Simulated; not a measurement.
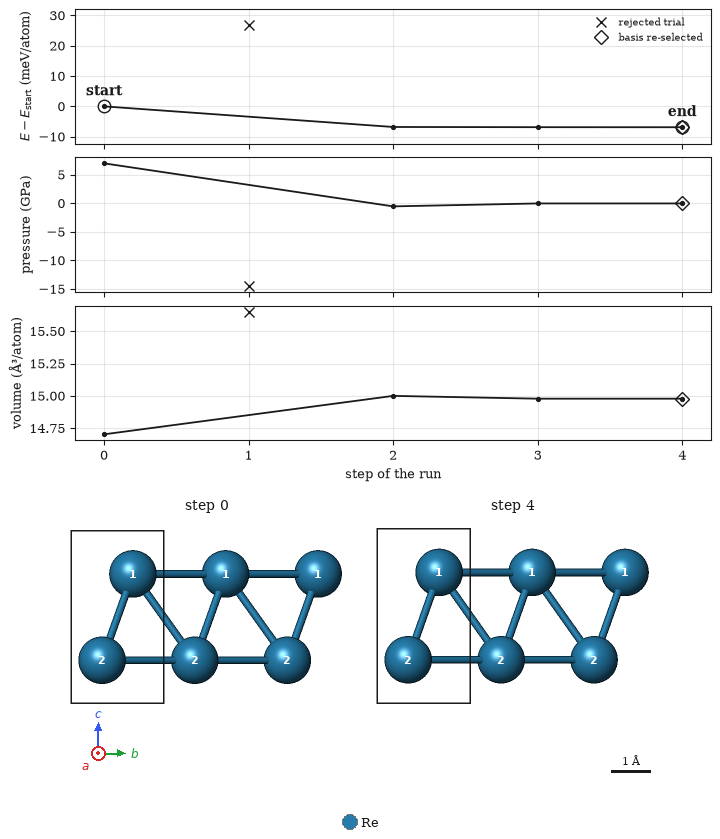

First and last geometry of a relaxation of a crystal of Re (built on the hcp type) (coarse preliminary run), with the history of the run. A ball-and-stick model of the cell of the calculation, repeated 1 × 3 × 1 with one cell outlined, seen along the a axis.

Level of theory: DFT PBE, scalar-relativistic, plane waves, PAW.

The input:
```yaml
crystal:
  lattice:
    - [2.76, 0.0, 0.0]
    - [-1.38, 2.3902301144, 0.0]
    - [0.0, 0.0, 4.4574]
  atoms:
    - { symbol: Re, position: [0.3333333333, 0.6666666667, 0.75] }
    - { symbol: Re, position: [0.6666666667, 0.3333333333, 0.25] }
basis:
  ecutwfc: 600
  ecutrho_ratio: 5
kpoints:
  mp_grid: { grid: [8, 8, 4] }
hamiltonian:
  xc: pbe
scf:
  occupations: { method: gaussian, width: 0.05 }
output:
  forces: true
  stress: true
  eigenvalues: true
relax:
  f_tol: 0.03
  max_steps: 60
  cell: { stress_tol: 0.3 }
```

### Did the run converge, and what did it change?

It converged. The energy falls by 6.9 meV per atom in 2 accepted moves (4 points after the start). All forces vanish by symmetry, so only the cell relaxes. The pressure goes from 6.99 to −0.03 GPa. The line search rejected the trial step at point 1 of the run. The SCF was repeated once at an unchanged geometry on a basis and grid sized afresh for the cell, which shifted the energy by less than 0.05 meV per atom at most. The atoms keep their places relative to the cell (all moves are under 0.005 Å). The drawn cell changes as follows: a = b 2.760 → 2.770 Å (+0.4 %), c 4.457 → 4.508 Å (+1.1 %); the volume changes by +1.9 %. Among the contacts that change: Re1–Re2 2.740 → 2.764 Å, Re1–Re1 2.760 → 2.770 Å. The space group stays P6_3/mmc (No. 194).

Cost: a run of the PBE cell relaxation behind this (2 atoms in its input) took 4.4 s of wall time on 2 threads (processor not recorded). The program was a development build.
